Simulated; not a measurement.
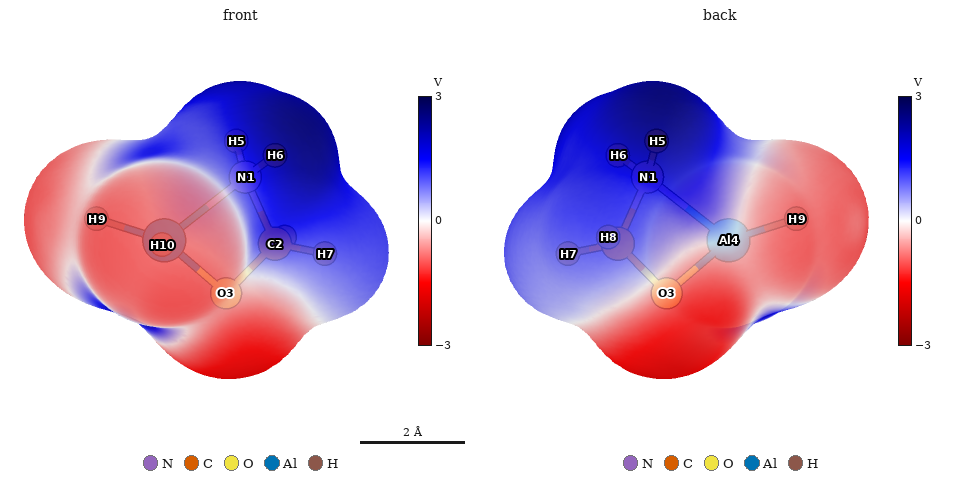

*CH6AlNO. The molecular electrostatic potential painted on the density surface at 0.002 e/bohr³, seen from the front and from behind; the colour scale runs from red (negative) to blue (positive).*

Geometry: PBE0-D4/def2-TZVP.

All numbers below come from RKS PBE0-D4/def2-TZVPP.

Input

```
crystal:
  periodic: [false, false, false]
  atoms:
    - {symbol: N, position_ang: [-0.755942, 0.292375, 0.355702]}
    - {symbol: C, position_ang: [0.649934, 0.835599, 0.404368]}
    - {symbol: O, position_ang: [1.397241, -0.032953, -0.345322]}
    - {symbol: Al, position_ang: [0.114822, -1.184482, -0.786018]}
    - {symbol: H, position_ang: [-1.409751, 0.918552, -0.097570]}
    - {symbol: H, position_ang: [-1.123184, 0.047278, 1.266713]}
    - {symbol: H, position_ang: [0.968295, 0.879314, 1.455118]}
    - {symbol: H, position_ang: [0.646085, 1.856774, -0.000650]}
    - {symbol: H, position_ang: [-0.461185, -1.106062, -2.268518]}
    - {symbol: H, position_ang: [0.056787, -2.557496, 0.019076]}
basis:
  gaussian: {orbitals: def2-TZVPP}
hamiltonian: {xc: pbe0, dispersion: d4}
output: {orbitals: {seedname: orbitals}}
```

Run with:

```sh
dft run in.yaml --threads 2 --pin off --events-out ev --progress --plain --max-ram 4352MiB
```

Which sites attract a positive test charge, and which a negative one?

A positive charge is drawn to the negative regions and a negative charge to the positive ones. The most negative region (about −1.8 V) lies over O3, the most positive (about +2.7 V) over H5 and H6. O3 is a likely acceptor of a hydrogen bond.

Run time: the PBE0-D4/def2-TZVPP single point behind this (10 atoms in its input) needed 3.2 s (wall time) on 2 threads of Arm Neoverse V2. The host was shared with other jobs. The program was a development build.
